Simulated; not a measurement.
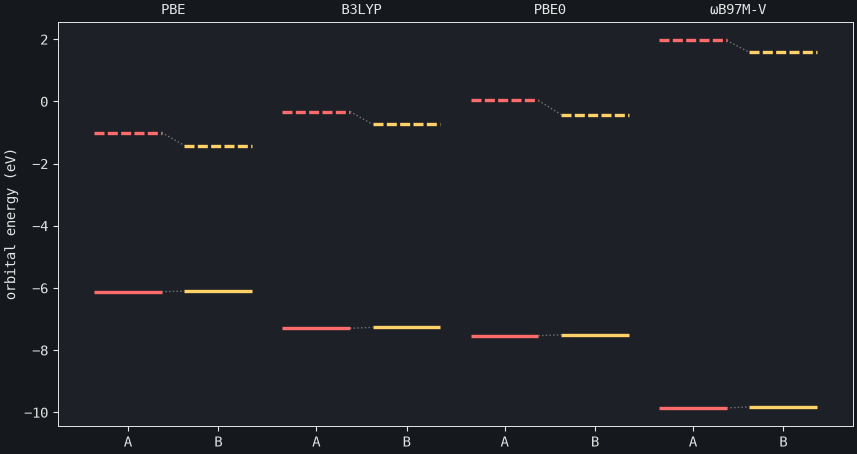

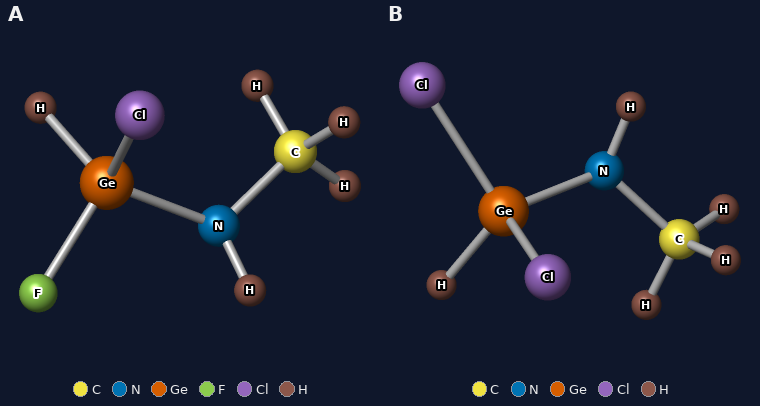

One change: A, CH₅ClFGeN (SMILES C[NH][Ge@@H]([F])[Cl]), becomes B, CH₅Cl₂GeN (SMILES C[NH][GeH]([Cl])[Cl]). F on Ge is replaced by Cl. HOMO (solid) and LUMO (dashed) computed in def2-TZVPP at PBE0-D4/def2-TZVP geometries, both minima by their frequencies, gas phase. Empty levels above zero depend strongly on the basis.

**What does the change do to HOMO and LUMO?**

PBE: the HOMO hardly moves, the LUMO falls by 0.42 eV, and the separation goes from 5.12 to 4.69 eV. B3LYP: the HOMO rises by 0.03 eV, the LUMO falls by 0.42 eV, and the separation goes from 6.97 to 6.52 eV. PBE0: the HOMO rises by 0.03 eV, the LUMO falls by 0.45 eV, and the separation goes from 7.56 to 7.08 eV. ωB97M-V: the HOMO rises by 0.03 eV, the LUMO falls by 0.38 eV, and the separation goes from 11.82 to 11.41 eV.

**Do the functionals agree on the effect?**

They agree on the direction for both levels; the HOMO shift lies between 0.01 and 0.03 eV and the LUMO shift between −0.45 and −0.38 eV, while the separations themselves differ by up to 6.7 eV between functionals.

Known limits of this run: one conformer of each flexible molecule.
